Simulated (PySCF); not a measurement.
# Atomic calculation for Cr

Cr, configuration 1s2 2s2 2p6 3s2 3p6 3d4 4s1 5s1, multiplicity 7. Computed at this level: unrestricted HF, aug-cc-pVDZ-DK, spin-free X2C-1e, Gaussian nucleus (PySCF).

## The input
```python
from pyscf import gto, scf, dft, mp, cc
import basis_set_exchange as bse
mol = gto.M(atom="Cr 0 0 0", charge=0, spin=6, symmetry="D2h",
            basis=gto.basis.parse(bse.get_basis("aug-cc-pVDZ-DK", elements=["Cr"], fmt="nwchem")),
            nucmod="G")
mf = scf.UHF(mol).sfx2c1e()
mf.irrep_nelec = {'Ag': (6, 3), 'B1g': (1, 0), 'B2g': (1, 0), 'B3g': (1, 0), 'B1u': (2, 2), 'B2u': (2, 2), 'B3u': (2, 2)}
mf.kernel()
```

The script is an equivalent of what the driver set up; the driver started from orbitals of its own, so the log can be shorter than this script's would be, and it computed the properties (radii, ⟨L²⟩, response) afterwards. It held the occupations shell by shell, which the script's counts by irreducible representation don't always enforce.

## Log (extracts)
```
damping factor = 0
level_shift factor = 0
DIIS = <class 'pyscf.scf.diis.CDIIS'>
diis_start_cycle = 1
diis_space = 10
diis_damp = 0
SCF conv_tol = 1e-09
SCF conv_tol_grad = None
number electrons alpha = 15  beta = 9
cycle= 1 E= -1049.48896266362  delta_E= -0.00396  |g|= 0.0206  |ddm|= 0.0452
cycle= 2 E= -1049.4890765332  delta_E= -0.000114  |g|= 0.00408  |ddm|= 0.0124
cycle= 3 E= -1049.48908203924  delta_E= -5.51e-06  |g|= 0.000356  |ddm|= 0.0063
cycle= 4 E= -1049.48908219446  delta_E= -1.55e-07  |g|= 9.89e-05  |ddm|= 0.00188
cycle= 5 E= -1049.48908222988  delta_E= -3.54e-08  |g|= 4.13e-05  |ddm|= 0.000836
cycle= 6 E= -1049.48908225647  delta_E= -2.66e-08  |g|= 2.27e-05  |ddm|= 0.000942
cycle= 7 E= -1049.4890822685  delta_E= -1.2e-08  |g|= 7.63e-06  |ddm|= 0.000886
cycle= 8 E= -1049.48908226957  delta_E= -1.06e-09  |g|= 3.67e-07  |ddm|= 0.000337
cycle= 9 E= -1049.48908226957  delta_E= -1.36e-12  |g|= 7.06e-08  |ddm|= 1.02e-05
converged SCF energy = -1049.48908226957  <S^2> = 12.001079  2S+1 = 7.0003082
```

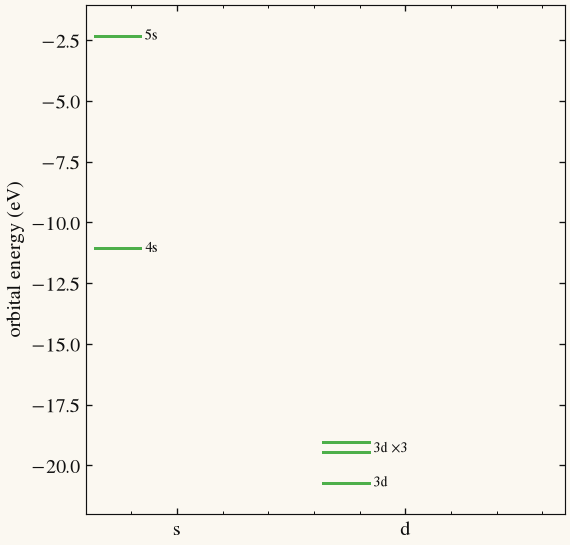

Orbital energies of the mean field, from the top down to −20.7 eV, by angular momentum, α spin at the left of each column and β at the right; ×n counts the orbitals under one label. Empty levels that the record names by l alone aren't drawn. The highest filled orbital is 5s α at −2.32 eV, the lowest empty one s β at −2.39 eV.

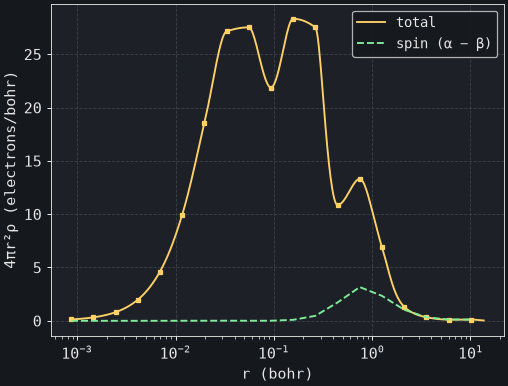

Spherically averaged radial density 4πr²ρ of the mean field and its spin part; markers are the stored points, which are sparse, and the line is a monotone interpolation between them. The largest stored value is 28.3 electrons/bohr at r = 0.16 bohr. Root-mean-square radii of the shells: 2s 0.316, 3s 0.964, 3p 1.04, 3d 1.38, 4s 3.20, 5s 9.26 bohr.

## Summary

- outcome: converged
- total energy: −1049.4891 hartree
- ⟨S²⟩: 12.001
- ⟨L²⟩: 6.02
- SCF iterations: 9
- hardware: 1 CPU thread, shared host
- CPU time: 6.3 s (integrals apart)

## Remarks

This is not the ground configuration of the species.
